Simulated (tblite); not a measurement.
## Geometry relaxation, with input and output: C₄H₆FOSi

System: C₄H₆FOSi, multiplicity 2.
Method: GFN2-xTB geometry optimisation, gas phase (tblite 0.8.0).

It belongs to a series of runs on one base structure; here: H added to O.

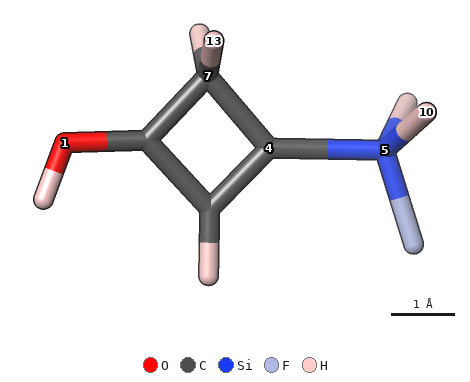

*The starting structure (stick view, seen on its broad side; atoms are numbered from 1 in the order of the input).*

Bond lengths as drawn: C–C 1.37 to 1.54 Å, C–H 1.08 to 1.09 Å, C–O 1.33 Å, C–Si 1.88 Å, F–Si 1.59 Å, H–O 0.97 Å and H–Si 1.48 to 1.49 Å.

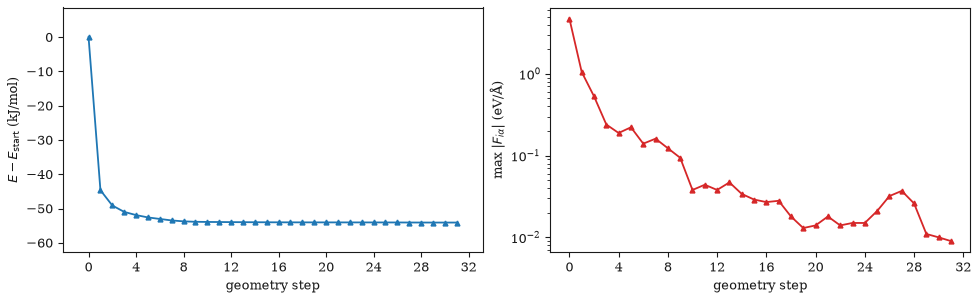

*Progress of the relaxation, step by step (steps are counted from 0).*

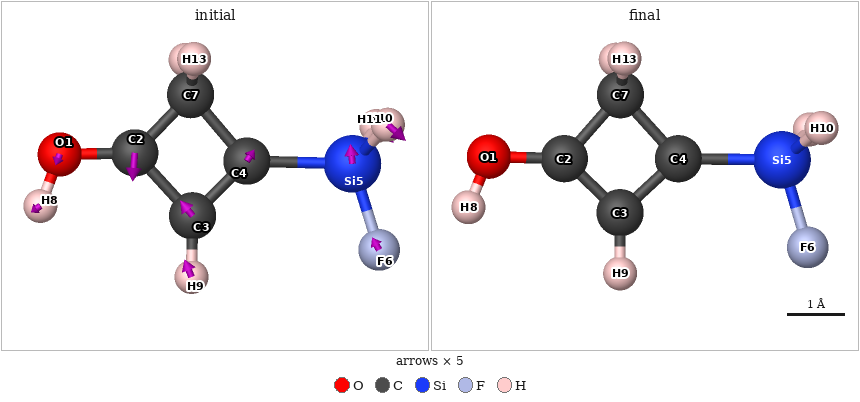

*Before (left) and after (right) the relaxation, at one scale (ball-and-stick view, seen on its broad side). The pink arrows give the displacements, magnified 5 times.*

The largest move after the best rigid fit is that of C2, 0.10 Å. Largest moves by element: C 0.10 Å, H 0.09 Å, Si 0.07 Å, F 0.05 Å, O 0.04 Å. Among the contacts that change: C2–C3 1.513 → 1.375 Å, C2–C7 1.431 → 1.508 Å, C3–C4 1.368 → 1.410 Å, C4–Si5 1.876 → 1.840 Å. Among the angles that change: O1–C2–C3 131.4° → 137.5°, C2–C3–C4 87.6° → 93.3°, O1–C2–C7 135.1° → 129.9°. After 31 geometry steps the energy has fallen by 54.1 kJ/mol. Largest force component: 4.7 eV/Å at the start, 0.009 eV/Å at the end. (Atoms are counted from 1 in the order of the input.)

The input and output of the run follow.

### Input
```
{"job": {"kind": "relax", "xc": "GFN2-xTB", "basis": "xTB"}, "charge": 0, "multiplicity": 2}
O     -2.872400    -0.462400     0.454700
C     -1.583600    -0.231900     0.203500
C     -0.341700    -0.481100     1.031600
C      0.382700     0.039800    -0.004800
Si     2.215900     0.323700    -0.281800
F      3.010100    -0.165800     1.009800
C     -0.846300     0.311100    -0.895600
H     -3.007800    -0.847300     1.339300
H     -0.122800    -0.885300     2.011300
H      2.476500     1.768000    -0.504500
H      2.678900    -0.449100    -1.469300
H     -0.922100    -0.278500    -1.813400
H     -1.071700     1.359400    -1.098500
```

The first line tells a small driver script what to run in tblite; the rest is the geometry in Å.

Launch command:
```bash
OMP_NUM_THREADS=1 python <driver script> task.json out
```

### The program's output
```
step      E/eV     max force
  0    -601.18813    5.375
  1    -601.65093    1.229
  2    -601.69708    0.667
  3    -601.71645    0.309
  4    -601.72611    0.220
  5    -601.73318    0.242
  6    -601.73781    0.162
  7    -601.74232    0.182
  8    -601.74509    0.155
  9    -601.74639    0.105
 10    -601.74687    0.045
 11    -601.74711    0.049
 12    -601.74737    0.041
 13    -601.74759    0.051
 14    -601.74775    0.036
 15    -601.74788    0.032
 16    -601.74800    0.028
 17    -601.74810    0.028
 18    -601.74816    0.020
 19    -601.74819    0.016
 20    -601.74822    0.015
 21    -601.74825    0.019
 22    -601.74828    0.016
 23    -601.74831    0.016
 24    -601.74834    0.017
 25    -601.74838    0.021
 26    -601.74845    0.032
 27    -601.74856    0.037
 28    -601.74865    0.026
 29    -601.74870    0.011
 30    -601.74871    0.010
 31    -601.74872    0.009
```

### Trajectory as extended XYZ (Å, eV, eV/Å), 8 of the 32 frames kept, from step=0 to step=31
```
13
Properties=species:S:1:pos:R:3:forces:R:3 step=0 energy=-601.18813
O    -2.8724   -0.4624    0.4547   -0.8480  -0.1010   0.0770
C    -1.5836   -0.2319    0.2035    1.6520  -1.9360   4.7340
C    -0.3417   -0.4811    1.0316   -3.6050   0.4970  -1.8370
C     0.3827    0.0398   -0.0048    1.9110   0.5200  -0.8710
Si    2.2159    0.3237   -0.2818   -0.9590   0.3440  -1.1630
F     3.0101   -0.1658    1.0098    0.2390  -0.0970   0.2750
C    -0.8463    0.3111   -0.8956    1.1100   0.4880  -0.9510
H    -3.0078   -0.8473    1.3393    0.1690   0.1670  -0.3740
H    -0.1228   -0.8853    2.0113   -0.1570   0.1660  -0.4150
H     2.4765    1.7680   -0.5045    0.0940  -0.4060   0.2290
H     2.6789   -0.4491   -1.4693    0.0140   0.1660   0.5290
H    -0.9221   -0.2785   -1.8134    0.1880   0.1870  -0.0470
H    -1.0717    1.3594   -1.0985    0.1910   0.0060  -0.1860
13
Properties=species:S:1:pos:R:3:forces:R:3 step=4 energy=-601.72611
O    -2.8693   -0.4653    0.4646   -0.1020  -0.0430   0.0950
C    -1.5580   -0.2721    0.2966   -0.0340   0.0600  -0.1480
C    -0.3992   -0.4727    1.0036    0.1180   0.0650  -0.1220
C     0.4090    0.0488   -0.0252    0.0450   0.0150  -0.0440
Si    2.2002    0.3350   -0.3165   -0.1330   0.0360  -0.0700
F     3.0054   -0.1594    0.9936   -0.0450   0.0600  -0.1530
C    -0.8294    0.3086   -0.8856   -0.0700   0.0420  -0.1130
H    -3.0185   -0.8474    1.3358   -0.1590  -0.0670   0.1080
H    -0.1496   -0.8676    1.9649   -0.0720  -0.0870   0.1890
H     2.4868    1.7531   -0.4904    0.1330   0.0610   0.0890
H     2.6864   -0.4463   -1.4455    0.1480  -0.0930   0.0190
H    -0.9096   -0.2684   -1.8098    0.0810   0.0340   0.1020
H    -1.0585    1.3541   -1.1040    0.0890  -0.0820   0.0490
13
Properties=species:S:1:pos:R:3:forces:R:3 step=9 energy=-601.74639
O    -2.8785   -0.4728    0.4846   -0.0110   0.0060  -0.0080
C    -1.5659   -0.2729    0.2970    0.0230  -0.0020   0.0200
C    -0.3985   -0.4706    0.9989   -0.0540   0.0040  -0.0250
C     0.4052    0.0516   -0.0355   -0.0260  -0.0400   0.0940
Si    2.1905    0.3478   -0.3456    0.0390   0.0010  -0.0030
F     2.9962   -0.1466    0.9613    0.0090   0.0010   0.0010
C    -0.8343    0.3093   -0.8887   -0.0520  -0.0260   0.0460
H    -3.0482   -0.8595    1.3536    0.0430   0.0080  -0.0180
H    -0.1731   -0.8720    1.9710    0.0020   0.0180  -0.0410
H     2.5187    1.7644   -0.4697    0.0440   0.0140  -0.0080
H     2.7204   -0.4642   -1.4365    0.0440   0.0050  -0.0110
H    -0.8938   -0.2700   -1.8077   -0.0320   0.0030  -0.0260
H    -1.0433    1.3560   -1.1005   -0.0290   0.0090  -0.0210
13
Properties=species:S:1:pos:R:3:forces:R:3 step=13 energy=-601.74759
O    -2.8811   -0.4721    0.4838   -0.0100   0.0010   0.0010
C    -1.5689   -0.2727    0.2972    0.0060  -0.0020   0.0040
C    -0.4033   -0.4716    0.9997    0.0020   0.0060  -0.0090
C     0.4042    0.0497   -0.0307   -0.0110   0.0170  -0.0470
Si    2.1920    0.3483   -0.3466   -0.0090  -0.0020   0.0040
F     2.9979   -0.1460    0.9605    0.0070   0.0000   0.0010
C    -0.8378    0.3079   -0.8867    0.0250   0.0100  -0.0150
H    -3.0437   -0.8596    1.3532    0.0030  -0.0050   0.0050
H    -0.1739   -0.8713    1.9694   -0.0090  -0.0130   0.0290
H     2.5269    1.7657   -0.4700    0.0180  -0.0270  -0.0050
H     2.7286   -0.4636   -1.4371    0.0130   0.0240   0.0170
H    -0.8983   -0.2688   -1.8083   -0.0190  -0.0050   0.0080
H    -1.0470    1.3546   -1.1022   -0.0170  -0.0030   0.0050
13
Properties=species:S:1:pos:R:3:forces:R:3 step=18 energy=-601.74816
O    -2.8820   -0.4717    0.4851    0.0090  -0.0030   0.0090
C    -1.5698   -0.2725    0.2971    0.0000   0.0050  -0.0040
C    -0.4038   -0.4709    0.9989    0.0050   0.0020  -0.0060
C     0.4025    0.0506   -0.0341    0.0050  -0.0020   0.0050
Si    2.1916    0.3479   -0.3458    0.0070  -0.0020   0.0060
F     2.9999   -0.1456    0.9602   -0.0060  -0.0060   0.0140
C    -0.8401    0.3084   -0.8880   -0.0150  -0.0020   0.0000
H    -3.0413   -0.8611    1.3542   -0.0070  -0.0040   0.0050
H    -0.1780   -0.8721    1.9703    0.0020   0.0080  -0.0180
H     2.5376    1.7610   -0.4712    0.0020   0.0110   0.0000
H     2.7383   -0.4579   -1.4338    0.0050  -0.0080  -0.0080
H    -0.9057   -0.2700   -1.8081   -0.0040   0.0010  -0.0010
H    -1.0537    1.3544   -1.1024   -0.0030  -0.0020  -0.0020
13
Properties=species:S:1:pos:R:3:forces:R:3 step=22 energy=-601.74828
O    -2.8812   -0.4723    0.4871   -0.0120   0.0000  -0.0010
C    -1.5697   -0.2718    0.2971   -0.0020  -0.0030   0.0050
C    -0.4029   -0.4701    0.9971    0.0000   0.0010  -0.0010
C     0.4029    0.0513   -0.0359   -0.0010   0.0050  -0.0140
Si    2.1933    0.3475   -0.3446    0.0000   0.0030  -0.0070
F     2.9986   -0.1470    0.9633   -0.0130  -0.0010  -0.0010
C    -0.8419    0.3087   -0.8888    0.0120   0.0020  -0.0020
H    -3.0420   -0.8624    1.3557    0.0080  -0.0010   0.0020
H    -0.1778   -0.8710    1.9679    0.0140  -0.0020   0.0080
H     2.5400    1.7613   -0.4712   -0.0010  -0.0070   0.0070
H     2.7409   -0.4577   -1.4340   -0.0010   0.0000   0.0100
H    -0.9085   -0.2704   -1.8085   -0.0030   0.0030  -0.0020
H    -1.0561    1.3545   -1.1029   -0.0020   0.0000  -0.0050
13
Properties=species:S:1:pos:R:3:forces:R:3 step=27 energy=-601.74856
O    -2.8816   -0.4736    0.4920    0.0370   0.0020   0.0020
C    -1.5700   -0.2711    0.2978    0.0100   0.0080  -0.0120
C    -0.3994   -0.4674    0.9928    0.0000  -0.0040   0.0030
C     0.4021    0.0543   -0.0442   -0.0120  -0.0070   0.0200
Si    2.1949    0.3475   -0.3449   -0.0260  -0.0060   0.0100
F     2.9854   -0.1512    0.9705   -0.0060  -0.0010  -0.0010
C    -0.8455    0.3100   -0.8918   -0.0310  -0.0030  -0.0020
H    -3.0385   -0.8662    1.3604    0.0090   0.0040  -0.0050
H    -0.1675   -0.8679    1.9631    0.0000   0.0080  -0.0160
H     2.5470    1.7592   -0.4662    0.0040   0.0130   0.0030
H     2.7483   -0.4588   -1.4288    0.0070  -0.0110  -0.0070
H    -0.9171   -0.2694   -1.8109    0.0050  -0.0040  -0.0010
H    -1.0626    1.3550   -1.1075    0.0030   0.0010   0.0060
13
Properties=species:S:1:pos:R:3:forces:R:3 step=31 energy=-601.74872
O    -2.8792   -0.4742    0.4945   -0.0060  -0.0010  -0.0020
C    -1.5691   -0.2703    0.2977   -0.0020  -0.0010   0.0000
C    -0.3975   -0.4661    0.9905    0.0000   0.0010  -0.0030
C     0.4005    0.0558   -0.0481    0.0030   0.0030  -0.0050
Si    2.1934    0.3473   -0.3447    0.0050   0.0020  -0.0040
F     2.9764   -0.1538    0.9745   -0.0030  -0.0010   0.0000
C    -0.8492    0.3106   -0.8937    0.0050   0.0000  -0.0010
H    -3.0345   -0.8677    1.3626    0.0090   0.0020   0.0020
H    -0.1609   -0.8656    1.9594   -0.0060  -0.0010   0.0020
H     2.5507    1.7588   -0.4626   -0.0020  -0.0010   0.0020
H     2.7524   -0.4605   -1.4259   -0.0020  -0.0010   0.0020
H    -0.9214   -0.2693   -1.8124    0.0010  -0.0030   0.0010
H    -1.0660    1.3556   -1.1094   -0.0020   0.0010   0.0060
```

### Results in brief

| quantity | value |
| --- | --- |
| outcome | converged |
| total energy | −601.7487 eV |
| hardware | 1 CPU thread, shared host |
| peak memory | 0.18 GiB |

Timing: the GFN2-xTB geometry optimisation behind this (13 atoms in its input) took 0.15 s (wall time) on one thread of Arm Neoverse V2. The machine was shared with other jobs.
